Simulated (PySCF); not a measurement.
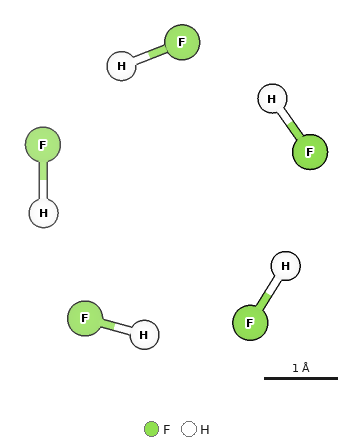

**Figure 1.** The input geometry (ball-and-stick view, seen at a tilt).

## Geometry relaxation, with input and output: H5F5

System: H5F5, SMILES F.F.F.F.F.
Method: PBE0-D3(BJ)/def2-SVPD geometry optimisation, gas phase (PySCF 2.14.0).

The program's output
```
step   0  E = -501.45628923  max force = 0.018037
step   1  E = -501.46507376  max force = 0.003327
step   2  E = -501.46298061  max force = 0.009747
step   3  E = -501.46551533  max force = 0.004459
step   4  E = -501.46636075  max force = 0.003480
step   5  E = -501.46654735  max force = 0.003271
step   6  E = -501.46657482  max force = 0.002019
step   7  E = -501.46670439  max force = 0.000510
step   8  E = -501.46670571  max force = 0.000629
step   9  E = -501.46671004  max force = 0.000302
optimisation converged
```

Trajectory as extended XYZ (Å, eV, eV/Å), 10 frames, from step=0 to step=9
```
10
Properties=species:S:1:pos:R:3:forces:R:3 step=0 energy=-13645.32066
F     0.1901    0.6534   -0.2953   -0.3826  -0.2634  -0.3362
H     0.3933    0.5092    0.6122    0.3948   0.3291   0.1366
F     1.3057    2.4400   -1.6453    0.5218   0.9275  -0.8228
H     0.8026    1.7334   -1.3242   -0.3840  -0.7420   0.7865
F     2.9797    3.5845   -0.1742    0.2663   0.3704  -0.1911
H     2.4230    3.3051   -0.8883   -0.1450  -0.3404   0.4109
F     2.8804    2.5048    2.0828    0.4967   0.6606  -0.3066
H     3.0896    3.0588    1.3189   -0.5953  -0.8272   0.4409
F     1.1533    0.7013    2.0146   -0.0419  -0.2143   0.4122
H     1.8346    1.3155    2.2562   -0.1308   0.0996  -0.5303
10
Properties=species:S:1:pos:R:3:forces:R:3 step=1 energy=-13645.55970
F     0.1622    0.6295   -0.2866    0.1225   0.1328  -0.0096
H     0.4952    0.6016    0.6041    0.0154  -0.0166   0.0789
F     1.2987    2.4341   -1.6745    0.1212   0.0815   0.1088
H     0.8381    1.7447   -1.2127   -0.1017  -0.1387   0.0753
F     2.9947    3.6151   -0.2007   -0.1084  -0.1582   0.0905
H     2.3749    3.2069   -0.7978   -0.0140   0.0153  -0.0628
F     2.9142    2.5369    2.0940   -0.1471  -0.1225  -0.0732
H     2.9814    2.9729    1.2512    0.0547   0.0895  -0.0720
F     1.1638    0.6938    2.0509    0.0116   0.0886  -0.1711
H     1.8292    1.3704    2.1294    0.0458   0.0283   0.0352
10
Properties=species:S:1:pos:R:3:forces:R:3 step=2 energy=-13645.50274
F     0.2200    0.6875   -0.2802   -0.3399  -0.2348  -0.2968
H     0.4941    0.5914    0.6262    0.2906   0.2600   0.1164
F     1.3261    2.4304   -1.5989    0.0163   0.2308  -0.4933
H     0.8187    1.7249   -1.2125    0.0726  -0.0965   0.4048
F     2.9516    3.5485   -0.1565    0.3670   0.4100  -0.0435
H     2.3676    3.2147   -0.8306   -0.2295  -0.3159   0.1603
F     2.8528    2.4962    2.0396    0.2517   0.0512   0.5012
H     3.0048    3.0001    1.2459   -0.2625  -0.1493  -0.3015
F     1.1693    0.7331    1.9762   -0.2378  -0.3788   0.2904
H     1.8473    1.3792    2.1482    0.0716   0.2231  -0.3380
10
Properties=species:S:1:pos:R:3:forces:R:3 step=3 energy=-13645.57171
F     0.1909    0.6585   -0.2840   -0.0931  -0.0373  -0.1459
H     0.4948    0.5965    0.6158    0.1565   0.1244   0.0999
F     1.3129    2.4330   -1.6372    0.0559   0.1274  -0.1558
H     0.8279    1.7341   -1.2122    0.0012  -0.0962   0.2293
F     2.9737    3.5821   -0.1781    0.1267   0.1152   0.0415
H     2.3708    3.2105   -0.8147   -0.1351  -0.1612   0.0405
F     2.8834    2.5160    2.0678    0.0393  -0.0368   0.1846
H     2.9932    2.9871    1.2475   -0.1076  -0.0350  -0.1839
F     1.1661    0.7130    2.0135   -0.1129  -0.1383   0.0434
H     1.8387    1.3752    2.1389    0.0691   0.1378  -0.1537
10
Properties=species:S:1:pos:R:3:forces:R:3 step=4 energy=-13645.59472
F     0.2015    0.6685   -0.2819   -0.0475   0.0235  -0.1720
H     0.5260    0.6307    0.6140    0.0901   0.0193   0.1789
F     1.3126    2.4291   -1.6288    0.1021   0.1352  -0.0540
H     0.8470    1.7360   -1.1677   -0.0783  -0.1308   0.1079
F     2.9670    3.5720   -0.1744    0.1143   0.0740   0.1124
H     2.3531    3.1825   -0.7915   -0.1385  -0.1111  -0.0927
F     2.8732    2.5091    2.0603    0.0013  -0.0555   0.1308
H     2.9686    2.9689    1.2290   -0.0330   0.0312  -0.1541
F     1.1661    0.7192    2.0007   -0.1324  -0.1300  -0.0296
H     1.8374    1.3900    2.0977    0.1219   0.1443  -0.0277
10
Properties=species:S:1:pos:R:3:forces:R:3 step=5 energy=-13645.59980
F     0.2251    0.6924   -0.2793   -0.0815  -0.0251  -0.1467
H     0.5537    0.6572    0.6213    0.0418  -0.0109   0.1267
F     1.3281    2.4320   -1.5918    0.0138   0.0666  -0.1246
H     0.8541    1.7306   -1.1392   -0.0360  -0.0703   0.0820
F     2.9556    3.5573   -0.1693    0.1031   0.0358   0.1682
H     2.3317    3.1503   -0.7732   -0.0871  -0.0418  -0.1152
F     2.8693    2.5079    2.0539   -0.0984  -0.1068   0.0072
H     2.9338    2.9440    1.2010    0.0785   0.1089  -0.0593
F     1.1646    0.7269    1.9767   -0.0366  -0.0312  -0.0157
H     1.8363    1.4073    2.0574    0.1023   0.0749   0.0774
10
Properties=species:S:1:pos:R:3:forces:R:3 step=6 energy=-13645.60054
F     0.2226    0.6903   -0.2809    0.0373   0.0484  -0.0213
H     0.5661    0.6707    0.6196   -0.0299  -0.0557   0.0532
F     1.3204    2.4291   -1.6029    0.0673   0.0331   0.0857
H     0.8664    1.7334   -1.1134   -0.0733  -0.0422  -0.0780
F     2.9519    3.5448   -0.1512    0.0037   0.0171  -0.0361
H     2.3278    3.1423   -0.7653   -0.0182   0.0091  -0.0617
F     2.8446    2.4901    2.0348    0.0587   0.0196   0.1038
H     2.9366    2.9503    1.1931   -0.0068   0.0114  -0.0441
F     1.1705    0.7368    1.9675   -0.0808  -0.0791  -0.0115
H     1.8456    1.4182    2.0562    0.0420   0.0383   0.0102
10
Properties=species:S:1:pos:R:3:forces:R:3 step=7 energy=-13645.60407
F     0.2236    0.6916   -0.2819   -0.0016   0.0019  -0.0077
H     0.5577    0.6608    0.6215   -0.0023  -0.0117   0.0212
F     1.3249    2.4309   -1.5980    0.0146   0.0188  -0.0023
H     0.8579    1.7314   -1.1278   -0.0179  -0.0174  -0.0066
F     2.9539    3.5495   -0.1585    0.0158   0.0122   0.0106
H     2.3295    3.1481   -0.7726   -0.0129  -0.0053  -0.0238
F     2.8535    2.4963    2.0432    0.0134   0.0060   0.0201
H     2.9394    2.9512    1.1978    0.0010   0.0058  -0.0117
F     1.1681    0.7326    1.9730   -0.0262  -0.0241  -0.0098
H     1.8439    1.4137    2.0607    0.0162   0.0138   0.0100
10
Properties=species:S:1:pos:R:3:forces:R:3 step=8 energy=-13645.60411
F     0.2213    0.6884   -0.2798   -0.0006   0.0096  -0.0272
H     0.5546    0.6564    0.6238    0.0015   0.0022  -0.0010
F     1.3238    2.4323   -1.6011    0.0000  -0.0074   0.0130
H     0.8564    1.7314   -1.1334   -0.0038  -0.0003  -0.0018
F     2.9555    3.5515   -0.1592   -0.0060  -0.0028  -0.0149
H     2.3321    3.1512   -0.7754    0.0000   0.0015   0.0012
F     2.8588    2.5008    2.0461   -0.0138  -0.0172   0.0071
H     2.9413    2.9526    1.1988    0.0030   0.0020   0.0039
F     1.1660    0.7309    1.9712    0.0226   0.0105   0.0323
H     1.8426    1.4104    2.0665   -0.0030   0.0017  -0.0125
10
Properties=species:S:1:pos:R:3:forces:R:3 step=9 energy=-13645.60422
F     0.2216    0.6894   -0.2820    0.0043  -0.0028   0.0155
H     0.5535    0.6559    0.6222   -0.0001   0.0032  -0.0085
F     1.3241    2.4321   -1.5998   -0.0046  -0.0047  -0.0021
H     0.8549    1.7307   -1.1345    0.0050   0.0058   0.0032
F     2.9556    3.5519   -0.1608   -0.0041  -0.0052  -0.0025
H     2.3317    3.1513   -0.7765    0.0033   0.0009   0.0083
F     2.8573    2.4992    2.0467    0.0013   0.0073  -0.0116
H     2.9421    2.9528    1.2005   -0.0021  -0.0048   0.0059
F     1.1679    0.7306    1.9763    0.0013   0.0059  -0.0089
H     1.8436    1.4120    2.0653   -0.0044  -0.0056   0.0005
```

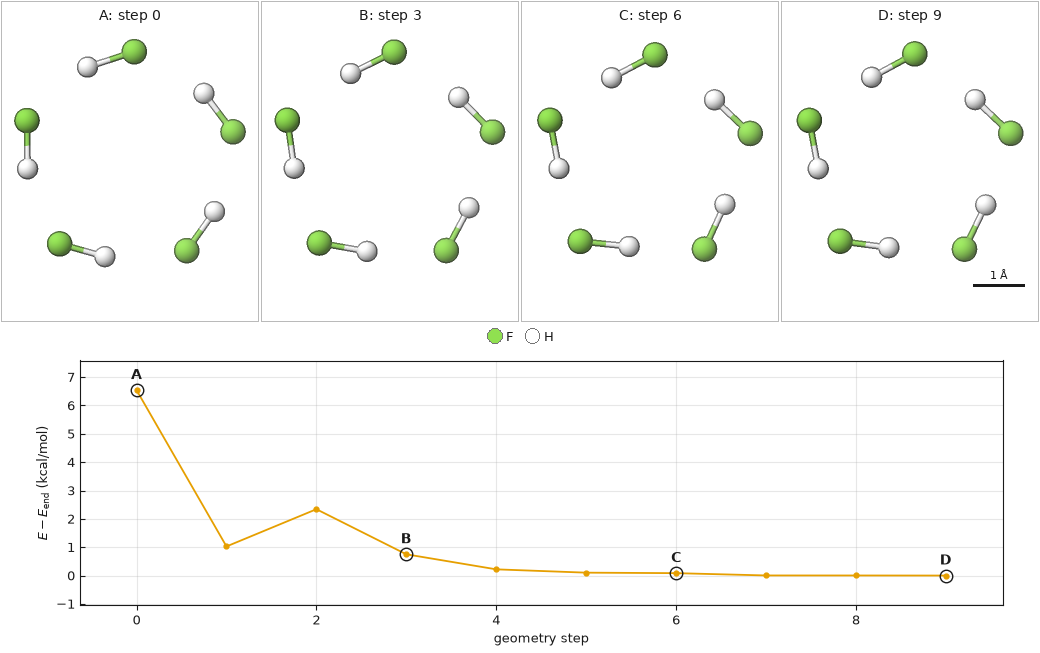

**Figure 2.** Frames of the relaxation (ball-and-stick view, seen on its broad side) above the curves, on which the letters mark them (steps are counted from 0).

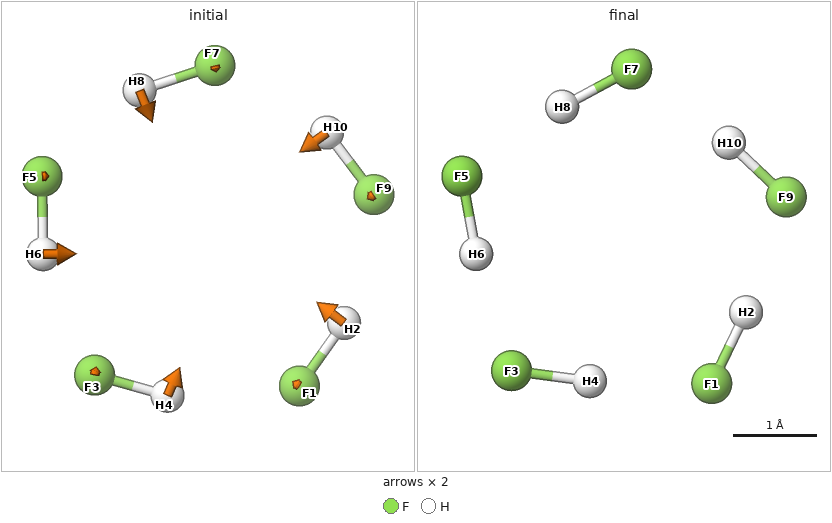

**Figure 3.** Before (left) and after (right) the relaxation, at one scale (ball-and-stick view, seen on its broad side). The orange arrows give the displacements, magnified 2 times. Over 9 geometry steps the energy falls by 6.54 kcal/mol. Largest force component: 0.93 eV/Å at the start, 0.015 eV/Å at the end. The largest moves after the best rigid fit, 0.22 Å, are those of H2, H8 and H10. Largest moves by element: H 0.22 Å, F 0.06 Å. Distances before and after: F3–H4 0.925 → 0.964 Å, F1–H2 0.941 → 0.964 Å, F5–H6 0.948 → 0.964 Å. (Atoms are counted from 1 in the order of the input.)

This output came from the following input.

Input file
```
{"job": {"xc": "PBE0", "basis": "def2-SVPD", "d3": "d3bj", "grid": 2, "kind": "geom", "shake": 0.01}, "charge": 0, "multiplicity": 1, "parts": [{"atoms": "0-1", "charge": 0, "multiplicity": 1}, {"atoms": "2-3", "charge": 0, "multiplicity": 1}, {"atoms": "4-5", "charge": 0, "multiplicity": 1}, {"atoms": "6-7", "charge": 0, "multiplicity": 1}, {"atoms": "8-9", "charge": 0, "multiplicity": 1}]}
F      0.190067     0.653376    -0.295307
H      0.393289     0.509166     0.612239
F      1.305730     2.439959    -1.645324
H      0.802639     1.733399    -1.324225
F      2.979684     3.584539    -0.174163
H      2.423011     3.305063    -0.888327
F      2.880409     2.504853     2.082837
H      3.089608     3.058764     1.318917
F      1.153331     0.701305     2.014562
H      1.834635     1.315507     2.256241
```

The first line tells a small driver script what to run in PySCF; the rest is the geometry in Å.

Run as:
```bash
OMP_NUM_THREADS=1 python <driver script> task.json out
```

Key numbers

```csv
quantity,value
outcome,converged
total energy,−501.466710 hartree
dipole moment,0.01 D
point group,C5h
hardware,"1 CPU thread, shared host"
wall time,73 s
peak memory,0.75 GiB
```

Hardware used: one thread of Intel Xeon Platinum 8488C. The machine was shared with other jobs.
